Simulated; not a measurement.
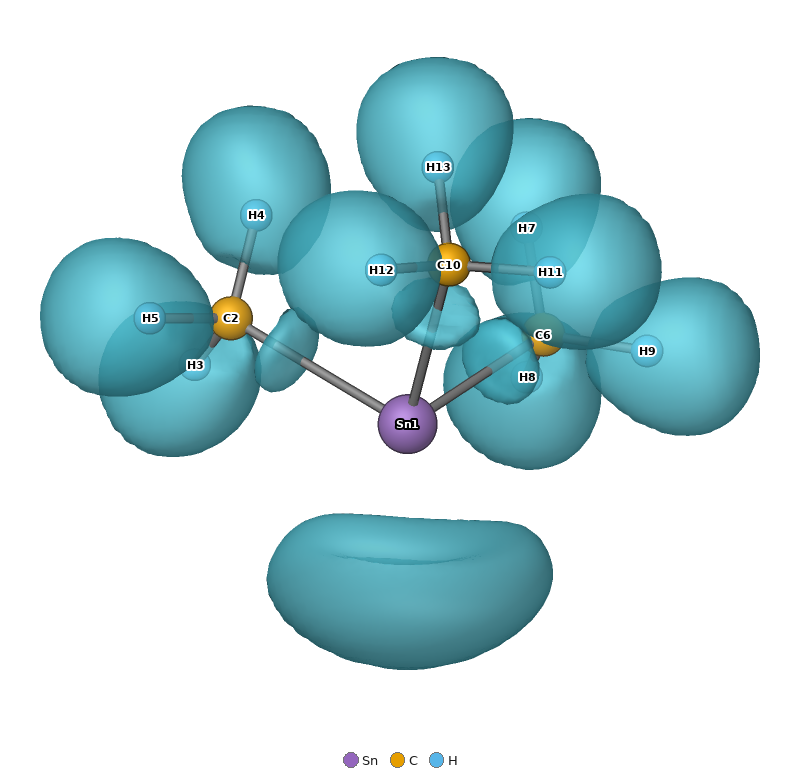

C3H9Sn (charge −1). Isosurface of the ELF at 0.85 (cyan), seen from one side. Core shells and regions of very low density are left out.

Geometry: PBE0-D4/def2-SVPD; core potentials replace the inner electrons of Sn.

Computed with RKS PBE0-D4/def2-TZVPD.

```xyz
13

Sn    0.0053    0.0036    1.2945
C     1.8853   -0.0039    0.0525
H     2.5362    0.8521    0.2970
H     1.6299    0.0525   -1.0207
H     2.4644   -0.9279    0.2189
C    -0.9399    1.6320    0.0565
H    -0.8337    1.4001   -1.0184
H    -0.4599    2.6068    0.2463
H    -2.0147    1.7343    0.2816
C    -0.9436   -1.6270    0.0623
H    -2.0332   -1.6651    0.2301
H    -0.5276   -2.6174    0.3117
H    -0.7683   -1.4400   -1.0123
```

What do the ELF domains correspond to?

At this value the surface marks out nine regions around hydrogen nuclei, three lobes of the valence shell of C pointing towards Sn (polar bonds) and one lobe on Sn, pointing away from the bonds (lone pairs).

Values along some short contacts:
C–Sn (2.25 Å): the ELF peaks at about 0.95 in the valence shell of C, 0.7 Å from its nucleus, and drops to about 0.20 between the two atoms. C–H (1.10 Å): the ELF climbs to about 1 towards the hydrogen, as it does in any bond to H: a covalent bond by its length.

Run time: the PBE0-D4/def2-TZVPD single point behind this (13 atoms in its input) took 3.5 s (wall time) on 4 threads of Arm Neoverse V1. The command was `dft run in.yaml --threads 4 --pin off --events-out ev --progress --plain --max-ram 3916MiB`. The host was shared, and the program was a development build.
